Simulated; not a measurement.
The calculation's input:

```
crystal:
  periodic: [false, false, false]
  atoms:
    - { symbol: Ti, position_ang: [-0.861948, 0.630192, 1.29253] }
    - { symbol: "N", position_ang: [1.748489, -0.515448, -0.89265] }
    - { symbol: "N", position_ang: [-1.348578, 0.008662, -0.209283] }
    - { symbol: H, position_ang: [0.741877, -0.516859, -1.088246] }
    - { symbol: Cl, position_ang: [-1.236598, 2.844391, 1.474355] }
    - { symbol: Cl, position_ang: [-1.472208, -0.690775, 3.012332] }
    - { symbol: H, position_ang: [2.217911, 0.036066, -1.614586] }
    - { symbol: H, position_ang: [2.089125, -1.477836, -0.951819] }
    - { symbol: H, position_ang: [-1.877969, -0.318294, -1.022632] }
basis:
  gaussian: { orbitals: def2-mTZVP }
hamiltonian:
  xc: blyp
  dispersion: d4
relax:
  f_tol: 0.03
  max_steps: 50
output:
  orbitals: {}
```

Run with:

```sh
dft run input.yaml --threads 4 --pin off --max-ram 5120MiB --backend cpu --events-out ev --progress --plain --runs-dir out
```

The fields are those of the run's last geometry, not of the input's.

These are results of RKS BLYP-D4/def2-mTZVP, not measurements.

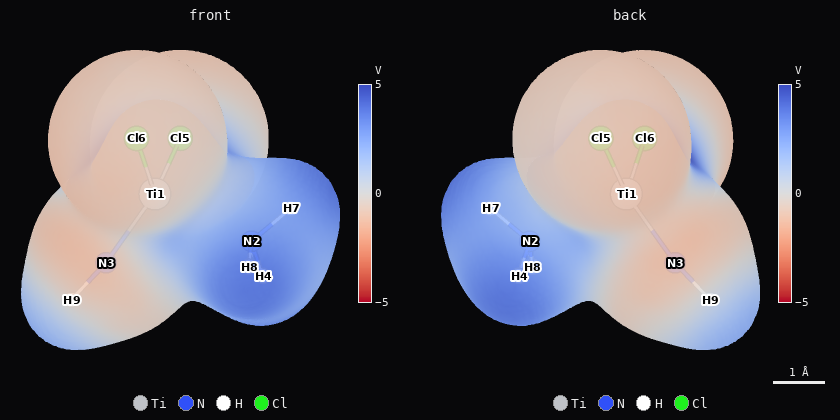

Cl$_{2}$HNTi···NH$_{3}$. The molecular electrostatic potential painted on the density surface at 0.004 e/bohr³, seen from the front and from behind; the colour scale runs from red (negative) to blue (positive).

**Where is the surface potential most negative and most positive?**

The most negative region (about −1.2 V) lies over N3, the most positive (about +3.9 V) over Ti1, H4 and H7. N3 is a likely acceptor of a hydrogen bond.

Cost: the BLYP-D4/def2-mTZVP relaxation behind this (9 atoms in its input) took 1.8 min of wall time on 4 threads of Arm Neoverse N1, with a peak memory of 0.2 GiB. The host was shared, so the time is rough. The program was a development build.
